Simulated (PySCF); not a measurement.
**C6H9NOSi (SMILES C#CC(=O)N[SiH2]C1CC1): density, localisation and related maps**

```yaml
atoms:
  - { symbol: C, position_ang: [4.5334, -0.0132, 0.0218] }
  - { symbol: C, position_ang: [3.3699, 0.0228, -0.2688] }
  - { symbol: C, position_ang: [1.9710, 0.0955, -0.6217] }
  - { symbol: O, position_ang: [1.4862, 1.0027, -1.2689] }
  - { symbol: N, position_ang: [1.2075, -0.9262, -0.1811] }
  - { symbol: Si, position_ang: [-0.4962, -0.8430, -0.6184] }
  - { symbol: C, position_ang: [-1.3164, 0.6034, 0.2542] }
  - { symbol: C, position_ang: [-2.0321, 0.3999, 1.5642] }
  - { symbol: C, position_ang: [-2.8175, 0.6636, 0.3256] }
  - { symbol: H, position_ang: [5.5530, -0.0480, 0.2732] }
  - { symbol: H, position_ang: [1.6474, -1.6677, 0.3384] }
  - { symbol: H, position_ang: [-0.6044, -0.7770, -2.0722] }
  - { symbol: H, position_ang: [-0.9814, -2.1266, -0.0959] }
  - { symbol: H, position_ang: [-0.8233, 1.5613, 0.1415] }
  - { symbol: H, position_ang: [-1.9653, 1.1801, 2.3083] }
  - { symbol: H, position_ang: [-2.0646, -0.5941, 1.9850] }
  - { symbol: H, position_ang: [-3.3797, -0.1518, -0.1044] }
  - { symbol: H, position_ang: [-3.2963, 1.6247, 0.2133] }
```

Geometry: GFN2-xTB.

Method: PBE0/pcSseg-1, SCF density, gas phase, non-relativistic in PySCF 2.14.0.

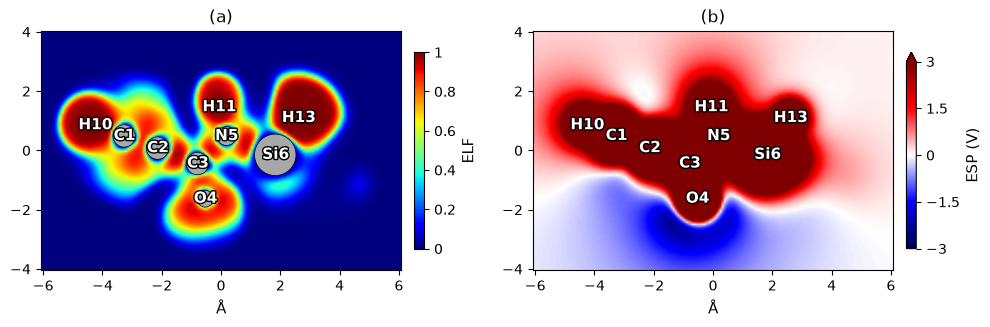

Figure 1. (a) electron localisation function; (b) electrostatic potential on the plane of atoms Si6, N5 and H11. Grey discs cover the atomic cores in the ELF map.

> Read the bonding off the picture.

Atoms in the plane: C, O, N, Si and H.
C–C (1.20 Å): the ELF peaks at about 0.85 between the atoms; a multiple bond.
C–O (1.22 Å): the ELF peaks at about 0.85 between the atoms; a short, multiple covalent bond.
C–N (1.35 Å): the ELF peaks at about 0.90 between the atoms, as expected for a covalent bond.
Si–N (1.76 Å): the ELF peaks at about 0.95 between the atoms; a shared but strongly polarised pair.
N–H (1.01 Å): the ELF climbs to about 1 towards the hydrogen, as it does in any bond to H; a covalent bond by its length.
The ELF also peaks beside O4, away from the bonds: lone-pair regions.
In this plane, outside the dense part of the molecule, the potential is most negative (−2.4 V) near O4.

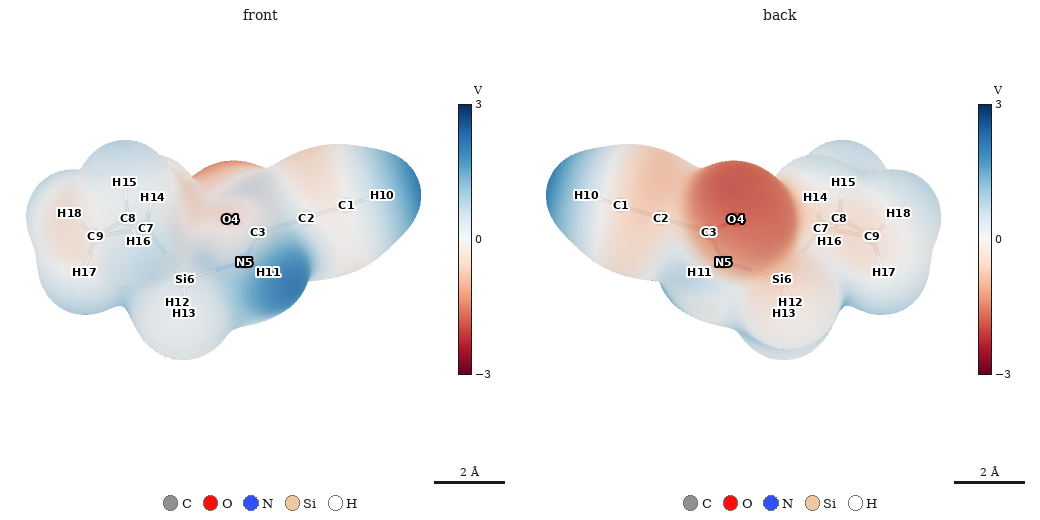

Figure 2. The electrostatic potential painted on the density surface at 0.002 e/bohr³, seen from the front and from behind; the colour scale runs from red (negative) to blue (positive).

> Describe the electrostatic potential map.

The most negative region (about −1.9 V, or −44 kcal/mol for a unit charge) lies over O4, the most positive (about +2.1 V, or +48 kcal/mol for a unit charge) over H11. O4 is a likely acceptor of a hydrogen bond.

Cost: the PBE0/pcSseg-1 NMR shielding run behind this (18 atoms in its input) took 51 s of wall time on one thread of Arm Neoverse V1, with a peak memory of 0.89 GiB. The host was shared, so the time is rough.
